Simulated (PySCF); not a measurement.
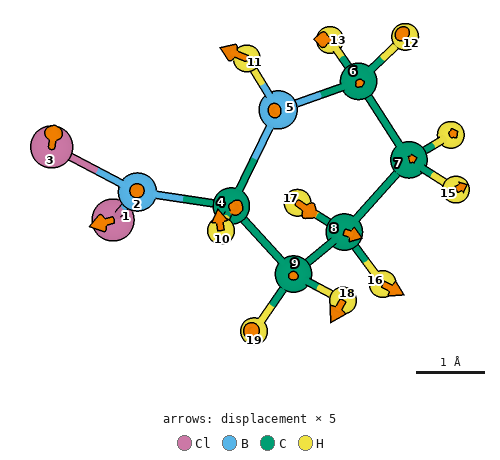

A relaxation of C$_{5}$H$_{10}$B$_{2}$Cl$_{2}$. The starting structure is drawn; orange arrows show the displacements, magnified 5 times. The two geometries are superimposed by the best rigid fit.

A ball-and-stick model, seen at a tilt.

The start comes from GFN2-xTB. Its atoms were then displaced at random by about 0.01 Å.

All numbers below come from PySCF 2.14.0, density-fitted response routines, PBE0-D3(BJ)/def2-SVP geometry optimisation, gas phase. 

> Describe the change and its energy.

The atom that moves furthest after the best rigid fit is a Cl atom (0.12 Å). Largest moves by element: Cl 0.12 Å, H 0.10 Å, C 0.06 Å, B 0.06 Å. Some distances before and after: B–H 1.161 → 1.211 Å, B–Cl 1.717 → 1.758 Å, C–H 1.068 → 1.110 Å, C–C 1.571 → 1.538 Å. Bond angles that change, for instance: B–C–H 108.2° → 102.3°, B–C–H 106.7° → 100.9°, C–C–H 108.5° → 112.9°. Over 5 geometry steps the energy falls by 0.226 eV. The run took 3.1 min on 1 thread of Arm Neoverse N1, on a shared host.
